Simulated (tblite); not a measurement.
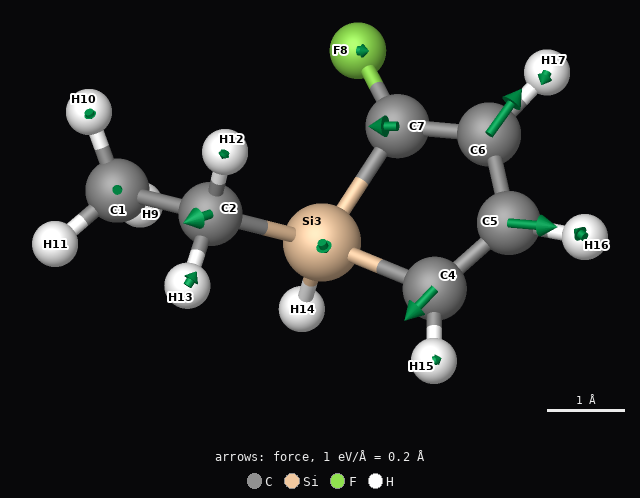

Starting geometry of C₆H₉FSi with the computed forces as green arrows. Style: ball-and-stick. Shown at a tilt.

These are results of GFN2-xTB geometry optimisation, gas phase (tblite), not measurements. 

Is this structure relaxed? If not, where do the atoms go?

It isn't relaxed: the largest force vector, on C6, is 3.80 eV/Å. The final displacements have little in common with the starting forces (cosine between the two patterns 0.13). After 87 geometry steps the energy has fallen by 15.2 kcal/mol. The atom that moves furthest after the best rigid fit is H11 (1.05 Å). Largest moves by element: H 1.05 Å, C 0.29 Å, Si 0.18 Å, F 0.06 Å. Near-neighbour distances that change, for instance: C2–Si3 1.828 → 1.903 Å, C5–C6 1.406 → 1.453 Å, C4–C5 1.297 → 1.339 Å, C5–H16 1.120 → 1.081 Å. Among the angles between lasting bonds that change: C6–C7–F8 129.9° → 122.2°, C5–C4–H15 129.3° → 121.9°, Si3–C4–H15 122.0° → 128.2°. Among other motions, torsion angles change about C1–C2 by about 55°.

The GFN2-xTB geometry optimisation behind this (17 atoms in its input) took 1.1 s (wall time) on one thread of Arm Neoverse N1, with a peak memory of 0.18 GiB. The host was shared with other jobs, which can slow a run.
